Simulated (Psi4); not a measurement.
Run report: CH₂NOSn, single-point calculation (part 1 of 2)

CH₂NOSn, multiplicity 2, computed with wB97X-D/def2-SVP, UKS, core potentials def2 (Psi4 1.11).

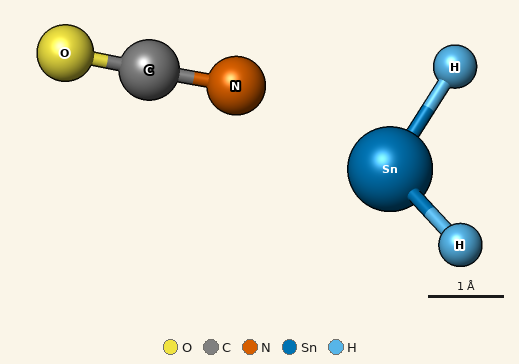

Fig. 1: The structure (ball-and-stick view, seen at a tilt). Sticks mark near contacts.

Input file (job.dat):
```
memory 1.6 GB

molecule {
  0 2
  O      2.408822    -2.501638     1.660036
  C      1.907922    -1.573138     1.157336
  N      1.447122    -0.589138     0.648336
  Sn    -1.068500     0.526400    -0.649600
  H     -0.474600     1.299100    -2.067100
  H     -1.663100     1.659000     0.502600
  symmetry c1
}

set globals {
  basis                   def2-SVP
  reference               uks
  d_convergence           1e-06
  maxiter                 100
  soscf                   true
  soscf_start_convergence 0.001
}

set reference uhf
set stability_analysis follow
set max_attempts 5
energy('scf')
set reference uks
set stability_analysis none
set guess read
set guess_mix false

e = energy('wb97x-d')
print_variables()
```

Launch command:
```bash
psi4 -n 1 job.dat job.out
```

Log:
```
Psi4 1.11 release

   => Loading Basis Set <=

    Name: DEF2-SVP
    Role: ORBITAL
    Keyword: BASIS

    !!!  WARNING: ECP capability is in beta. Please check occupations closely.  !!!

         ---------------------------------------------------------
                                   SCF
                              UHF Reference
                        1 Threads,   1525 MiB Core
         ---------------------------------------------------------

  ==> Geometry <==

    Molecular point group: c1
    Full point group: C1

    Geometry (in Angstrom), charge = 0, multiplicity = 2:

       Center              X                  Y                   Z               Mass
    ------------   -----------------  -----------------  -----------------  -----------------
         O            2.705204626813    -2.495274252213     1.842729443846    15.994914619570
         C            2.204304626813    -1.566774252213     1.340029443846    12.000000000000
         N            1.743504626813    -0.582774252213     0.831029443846    14.003074004430
         SN          -0.772117373187     0.532763747787    -0.466906556154   119.902201630000
         H           -0.178217373187     1.305463747787    -1.884406556154     1.007825032230
         H           -1.366717373187     1.665363747787     0.685293443846     1.007825032230

  Running in c1 symmetry.

  Rotational constants: A =      1.36549  B =      0.02952  C =      0.02929 [cm^-1]
  Rotational constants: A =  40936.23996  B =    885.11826  C =    878.19965 [MHz]
  Nuclear repulsion =  133.155432133823837

  Charge       = 0
  Multiplicity = 2
  Electrons    = 45
  Nalpha       = 23
  Nbeta        = 22

  ==> Algorithm <==

  SCF Algorithm Type is DF.
  DIIS enabled.
  MOM disabled.
  Fractional occupation disabled.
  Guess Type is SAD.
  Energy threshold   = 1.00e-06
  Density threshold  = 1.00e-06
  Integral threshold = 1.00e-12

  ==> Primary Basis <==

  Basis Set: DEF2-SVP
    Blend: DEF2-SVP
    Number of shells: 34
    Number of basis functions: 78
    Number of Cartesian functions: 83
    Spherical Harmonics?: true
    Max angular momentum: 2

  Core potential: DEF2-SVP
    Number of shells: 4
    Number of ECP primitives: 18
    Number of ECP core electrons: 28
    Max angular momentum: 3

   => Loading Basis Set <=

    Name: (DEF2-SVP AUX)
    Role: JKFIT
    Keyword: DF_BASIS_SCF

  ==> Integral Setup <==

  DFHelper Memory: AOs need 0.023 GiB; user supplied 1.118 GiB.
  SCF_SUBTYPE=INCORE selected. In-core MEM_DF algorithm will be used.
  Using in-core AOs.

  ==> MemDFJK: Density-Fitted J/K Matrices <==

    J tasked:                   Yes
    K tasked:                   Yes
    wK tasked:                   No
    Memory [MiB]:              1144
    Algorithm:                 Core
    Schwarz Cutoff:           1E-12
    Mask sparsity (%):       9.4675
    Fitting Condition:        1E-10

   => Auxiliary Basis Set <=

  Basis Set: (DEF2-SVP AUX)
    Blend: DEF2-UNIVERSAL-JKFIT
    Number of shells: 133
    Number of basis functions: 483
    Number of Cartesian functions: 624
    Spherical Harmonics?: true
    Max angular momentum: 5

  Minimum eigenvalue in the overlap matrix is 3.3543499578E-03.
  Reciprocal condition number of the overlap matrix is 8.9585459798E-04.
    Using symmetric orthogonalization.

  ==> Pre-Iterations <==

  SCF Guess: Superposition of Atomic Densities via on-the-fly atomic UHF (no occupation information).

   -------------------------
    Irrep   Nso     Nmo
   -------------------------
     A         78      78
   -------------------------
    Total      78      78
   -------------------------

  ==> Iterations <==

                           Total Energy        Delta E     RMS |[F,P]|

   @DF-UHF iter SAD:  -378.88675465954077   -3.78887e+02   0.00000e+00
   @DF-UHF iter   1:  -381.32674217484907   -2.43999e+00   6.59125e-03 DIIS/ADIIS
   @DF-UHF iter   2:  -381.40441744580954   -7.76753e-02   4.24520e-03 DIIS/ADIIS
   @DF-UHF iter   3:  -381.44873818415391   -4.43207e-02   6.20695e-04 DIIS/ADIIS
   @DF-UHF iter   4:  -381.45065812592014   -1.91994e-03   3.12158e-04 SOSCF, nmicro=5
   @DF-UHF iter   5:  -381.45225150320221   -1.59338e-03   6.16411e-05 SOSCF, nmicro=5
   @DF-UHF iter   6:  -381.45250893025593   -2.57427e-04   6.79272e-05 SOSCF, nmicro=5
   @DF-UHF iter   7:  -381.45257597108559   -6.70408e-05   2.56727e-05 SOSCF, nmicro=5
   @DF-UHF iter   8:  -381.45260613121064   -3.01601e-05   3.37623e-05 SOSCF, nmicro=5
   @DF-UHF iter   9:  -381.45262367736996   -1.75462e-05   1.67669e-05 SOSCF, nmicro=5
   @DF-UHF iter  10:  -381.45263649566698   -1.28183e-05   2.86230e-05 SOSCF, nmicro=5
   @DF-UHF iter  11:  -381.45264744075018   -1.09451e-05   1.70141e-05 SOSCF, nmicro=5
   @DF-UHF iter  12:  -381.45265849930030   -1.10586e-05   3.12674e-05 SOSCF, nmicro=5
   @DF-UHF iter  13:  -381.45267142078677   -1.29215e-05   2.24098e-05 SOSCF, nmicro=5
   @DF-UHF iter  14:  -381.45268980608762   -1.83853e-05   4.73769e-05 SOSCF, nmicro=5
   @DF-UHF iter  15:  -381.45272061229741   -3.08062e-05   4.14740e-05 SOSCF, nmicro=5
   @DF-UHF iter  16:  -381.45279075819633   -7.01459e-05   1.15004e-04 SOSCF, nmicro=5
   @DF-UHF iter  17:  -381.45301093697344   -2.20179e-04   1.41003e-04 SOSCF, nmicro=5
   @DF-UHF iter  18:  -381.45176559735182    1.24534e-03   7.98805e-04 SOSCF, nmicro=5
   @DF-UHF iter  19:  -381.45761672126304   -5.85112e-03   2.47880e-04 SOSCF, nmicro=5
   @DF-UHF iter  20:  -381.45833440619640   -7.17685e-04   1.84796e-04 SOSCF, nmicro=5
   @DF-UHF iter  21:  -381.45852054500648   -1.86139e-04   2.96320e-05 SOSCF, nmicro=5
   @DF-UHF iter  22:  -381.45853669260259   -1.61476e-05   1.85881e-05 SOSCF, nmicro=5
   @DF-UHF iter  23:  -381.45853854627921   -1.85368e-06   4.41919e-06 SOSCF, nmicro=5
   @DF-UHF iter  24:  -381.45853890119884   -3.54920e-07   4.12395e-06 SOSCF, nmicro=5
   @DF-UHF iter  25:  -381.45853904090814   -1.39709e-07   3.18369e-06 SOSCF, nmicro=5
   @DF-UHF iter  26:  -381.45853913470916   -9.38010e-08   2.81401e-06 SOSCF, nmicro=5
   @DF-UHF iter  27:  -381.45853919852027   -6.38111e-08   2.16917e-06 SOSCF, nmicro=5
   @DF-UHF iter  28:  -381.45853924195586   -4.34356e-08   1.92085e-06 SOSCF, nmicro=5
   @DF-UHF iter  29:  -381.45853927158521   -2.96293e-08   1.48023e-06 SOSCF, nmicro=5
   @DF-UHF iter  30:  -381.45853929179469   -2.02095e-08   1.31099e-06 SOSCF, nmicro=5
   @DF-UHF iter  31:  -381.45853930559804   -1.38033e-08   1.01021e-06 SOSCF, nmicro=5
   @DF-UHF iter  32:  -381.45853931502359   -9.42555e-09   8.94538e-07 SOSCF, nmicro=conv
  Energy and wave function converged.

    Wavefunction stable under totally symmetric rotations.
    Lowest totally symmetric eigenvalue: 0.007790
    Lowest UHF->UHF stability eigenvalues:
       A 0.007790

    Stability analysis over.

  ==> Post-Iterations <==

   @Spin Contamination Metric:   3.389835102E-01
   @S^2 Expected:                7.500000000E-01
   @S^2 Observed:                1.088983510E+00
   @S   Expected:                5.000000000E-01
   @S   Observed:                5.000000000E-01

    Orbital Energies [Eh]
    ---------------------

    Alpha Occupied:

       1A    -20.686157     2A    -15.646210     3A    -11.413185
       4A     -5.860912     5A     -4.054613     6A     -4.045886
       7A     -4.043612     8A     -1.519837     9A     -1.320741
      10A     -1.315480    11A     -1.313780    12A     -1.310054
      13A     -1.304308    14A     -1.292211    15A     -0.795678
      16A     -0.729973    17A     -0.699974    18A     -0.658689
      19A     -0.615992    20A     -0.548224    21A     -0.497857
      22A     -0.444725    23A     -0.301287

    Alpha Virtual:

      24A      0.029284    25A      0.147032    26A      0.151437
      27A      0.199350    28A      0.225007    29A      0.238292
      30A      0.283867    31A      0.355389    32A      0.364971
      33A      0.404015    34A      0.479930    35A      0.492138
      36A      0.501248    37A      0.546207    38A      0.599902
      39A      0.602268    40A      0.649502    41A      0.660835
      42A      0.713961    43A      0.801699    44A      0.965504
      45A      0.981697    46A      1.000108    47A      1.039015
      48A      1.149955    49A      1.197183    50A      1.285680
      51A      1.289432    52A      1.427668    53A      1.687143
      54A      1.762503    55A      1.783225    56A      1.784910
      57A      1.791970    58A      1.793017    59A      1.804928
      60A      1.809646    61A      1.880028    62A      2.059914
      63A      2.205972    64A      2.464329    65A      2.465922
      66A      2.831158    67A      2.865548    68A      2.927009
      69A      2.928090    70A      3.069317    71A      3.681385
      72A      3.737025    73A      3.758052    74A      4.165469
      75A     14.988401    76A     15.128139    77A     15.384721
      78A     52.262826

    Beta Occupied:

       1A    -20.665038     2A    -15.622216     3A    -11.422606
       4A     -5.860613     5A     -4.054269     6A     -4.045974
       7A     -4.042990     8A     -1.476864     9A     -1.320279
      10A     -1.315649    11A     -1.313336    12A     -1.309369
      13A     -1.304020    14A     -1.210769    15A     -0.770154
      16A     -0.692959    17A     -0.637722    18A     -0.607076
      19A     -0.590425    20A     -0.460519    21A     -0.440632
      22A     -0.290057

    Beta Virtual:

      23A     -0.035452    24A      0.032986    25A      0.147695
      26A      0.153692    27A      0.227108    28A      0.229978
      29A      0.282085    30A      0.306031    31A      0.355606
      32A      0.381919    33A      0.395842    34A      0.481006
      35A      0.496372    36A      0.512840    37A      0.554069
      38A      0.595277    39A      0.608417    40A      0.639850
      41A      0.645831    42A      0.715188    43A      0.806293
      44A      0.983758    45A      0.992095    46A      1.037987
      47A      1.059720    48A      1.187067    49A      1.231653
      50A      1.299295    51A      1.360451    52A      1.445525
      53A      1.688704    54A      1.764536    55A      1.774158
      56A      1.774965    57A      1.792553    58A      1.810329
      59A      1.818561    60A      1.833830    61A      1.881443
      62A      2.061439    63A      2.207353    64A      2.537095
      65A      2.538351    66A      2.877547    67A      2.883587
      68A      2.978057    69A      2.978326    70A      3.088843
      71A      3.698474    72A      3.763307    73A      3.771159
      74A      4.176686    75A     14.992923    76A     15.125240
      77A     15.384828    78A     52.262951

    Final Occupation by Irrep:
              A
    DOCC [    22 ]
    SOCC [     1 ]
    NA   [    23 ]
    NB   [    22 ]

  @DF-UHF Final Energy:  -381.45853931502359

   => Energetics <=

    Nuclear Repulsion Energy =            133.1554321338238367
    One-Electron Energy =                -869.3550238169182194
    Two-Electron Energy =                 354.7410523680707684
    Total Energy =                       -381.4585393150235859

  UHF NO Occupations:
  HONO-2 :   21  A 1.9657886
  HONO-1 :   22  A 1.8600049
  HONO-0 :   23  A 1.0000000
  LUNO+0 :   24  A 0.1399951
  LUNO+1 :   25  A 0.0342114
  LUNO+2 :   26  A 0.0028942
  LUNO+3 :   27  A 0.0010668

Computation Completed

Properties will be evaluated at   0.000000,   0.000000,   0.000000 [a0]

Properties computed using the SCF density matrix

 Multipole Moments:

 ------------------------------------------------------------------------------------
     Multipole            Electronic (a.u.)      Nuclear  (a.u.)        Total (a.u.)
 ------------------------------------------------------------------------------------

 L = 1.  Multiply by 2.5417464519 to convert [e a0] to [Debye]
 Dipole X            :        -53.9418264           53.9336911           -0.0081353
 Dipole Y            :         35.4062099          -35.4335542           -0.0273442
 Dipole Z            :        -32.3436124           32.3675333            0.0239209
 Magnitude           :                                                    0.0372304

 ------------------------------------------------------------------------------------

	total time  =          8 seconds =       0.13 minutes

   => Loading Basis Set <=

    Name: DEF2-SVP
    Role: ORBITAL
    Keyword: BASIS

    !!!  WARNING: ECP capability is in beta. Please check occupations closely.  !!!

   => WB97X-D: Empirical Dispersion <=

    Chai and Head-Gordon Dispersion Correction

        s6 =       1.000000

         ---------------------------------------------------------
                                   SCF
                              UKS Reference
                        1 Threads,   1525 MiB Core
         ---------------------------------------------------------

  ==> Geometry <==

    Molecular point group: c1
    Full point group: C1

    Geometry (in Angstrom), charge = 0, multiplicity = 2:
```

Time and hardware: the Psi4 run behind this (6 atoms in its input) needed 30 s of wall time on one thread of AMD EPYC 9R45 (Zen 5). The host was shared with other jobs.
